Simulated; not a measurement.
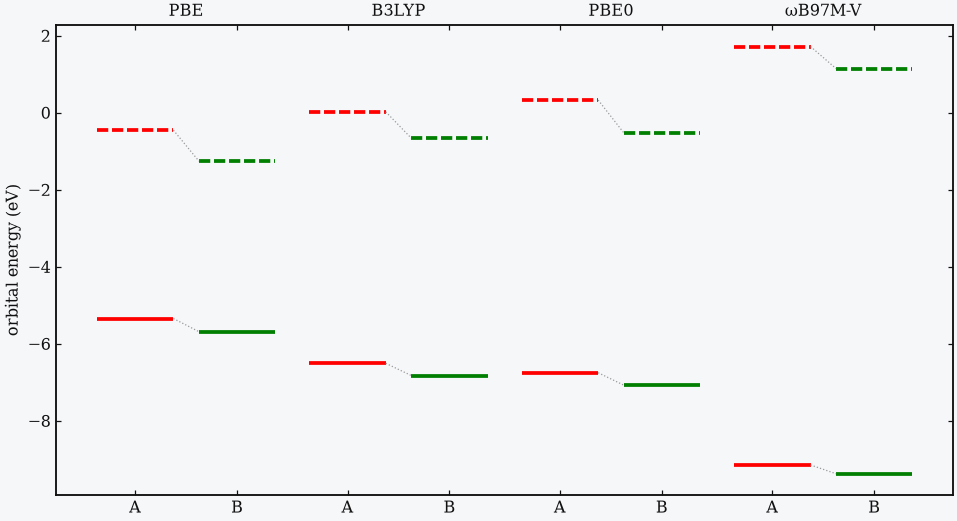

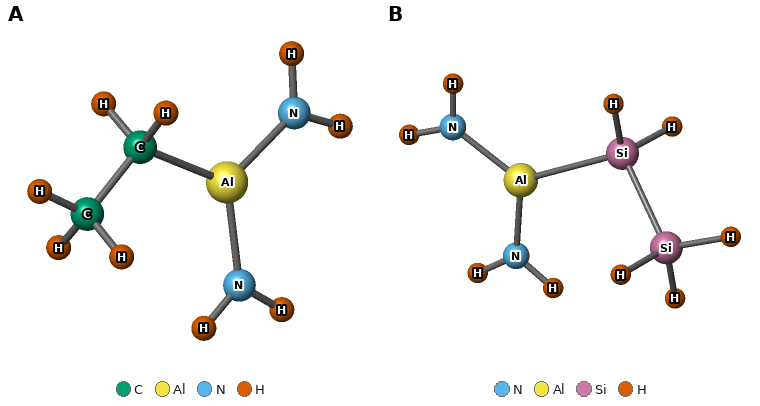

One change: A, C₂H₉AlN₂ (SMILES C[CH2][Al]([NH2])[NH2]), becomes B, AlSi₂N₂H₉ (SMILES [NH2][Al]([NH2])[SiH2][SiH3]). C₂H₅ on Al is replaced by Si₂H₅. HOMO (solid) and LUMO (dashed) computed in def2-TZVPP at PBE0-D4/def2-TZVP geometries, both minima by their frequencies, gas phase. Empty levels above zero depend strongly on the basis.

What does the change do to HOMO and LUMO?

PBE: the HOMO falls by 0.34 eV, the LUMO falls by 0.80 eV, and the separation goes from 4.89 to 4.43 eV. B3LYP: the HOMO falls by 0.32 eV, the LUMO falls by 0.68 eV, and the separation goes from 6.53 to 6.16 eV. PBE0: the HOMO falls by 0.32 eV, the LUMO falls by 0.85 eV, and the separation goes from 7.08 to 6.55 eV. ωB97M-V: the HOMO falls by 0.23 eV, the LUMO falls by 0.57 eV, and the separation goes from 10.86 to 10.52 eV.

Do the functionals agree on the effect?

They agree on the direction for both levels; the HOMO shift lies between −0.34 and −0.23 eV and the LUMO shift between −0.85 and −0.57 eV, while the separations themselves differ by up to 6.1 eV between functionals.

Note: one conformer of each flexible molecule.
